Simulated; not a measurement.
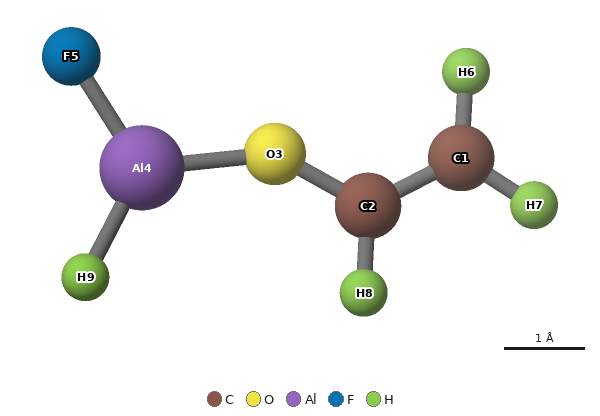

Fig. 1: The structure as given in the input (ball-and-stick view, seen on its broad side; atoms are numbered from 1 in the order of the input). Sticks mark near contacts. Bond lengths as drawn: Al–F 1.66 Å, Al–H 1.57 Å, Al–O 1.69 Å, C–C 1.33 Å, C–H 1.09 to 1.10 Å and C–O 1.34 Å.

# Single-point calculation of C2H4AlFO

- system: C2H4AlFO, SMILES C=C[O][AlH][F]
- method: PBE/def2-SVP, RKS

The geometry was optimised with PBE0/def2-SVP.

Input
```yaml
crystal:
  periodic: [false, false, false]
  atoms:
    - {symbol: C, position_ang: [-1.559842, -0.351958, 1.126733]}
    - {symbol: C, position_ang: [-0.767806, -0.337926, 0.053567]}
    - {symbol: O, position_ang: [0.457222, 0.208409, 0.041189]}
    - {symbol: Al, position_ang: [1.822588, 0.521332, -0.910759]}
    - {symbol: F, position_ang: [3.063738, 1.317323, -0.155280]}
    - {symbol: H, position_ang: [-1.237942, 0.093190, 2.070881]}
    - {symbol: H, position_ang: [-2.545798, -0.814160, 1.066921]}
    - {symbol: H, position_ang: [-1.097377, -0.788231, -0.894476]}
    - {symbol: H, position_ang: [1.953818, 0.105622, -2.416075]}
basis:
  gaussian:
    orbitals: def2-SVP
hamiltonian:
  xc: pbe
```

Launched with:
```bash
dft run run.yaml --threads 1 --pin off --max-ram 3480MiB --events-out events.jsonl --progress --plain --runs-dir runs
```

Output
```
Functional definition: PBE
  name "PBE"
  parameter kappa = 0.804
  parameter beta = 0.06672455060314922
  exchange = pbe_x(kappa = kappa, mu = beta*pi^2/3)
  correlation = pbe_c(beta = beta)
1032 factors; their error is unknown
mean field evaluation 1: about -13473.3668 eV, gradient 6.9e1 eV
mean field evaluation 2: about -13432.9475 eV, gradient 1.5e2 eV
mean field evaluation 4: about -13482.9592 eV, gradient 1.8e1 eV
mean field evaluation 8: about -13483.6114 eV, gradient 2.5e-1 eV
mean field evaluation 16: about -13483.5645 eV, gradient 2.0e-4 eV
mean field -13483.56446480 eV, -495.5118545931 hartree, gradient 2.3e-5 eV, S^2 0.000000; 0 other end points of the search recorded, 0 dependent functions left out
reference -13483.56450578 eV, -495.5118560990 hartree; 23, 23 occupied and 71, 71 virtual orbitals, 1032 factors
Total energy: -13483.56450578 eV, -495.5118560990 hartree
```

Results in brief

| quantity | value |
| --- | --- |
| outcome | converged |
| total energy | −495.511856 hartree |
| basis functions | 94 |
| SCF solution under orbital rotations | stable |
| hardware | 1 thread of AMD EPYC (Zen 5), 64 GiB of memory available, shared host |
| wall time | 1.1 s |
| peak memory | 0.13 GiB |
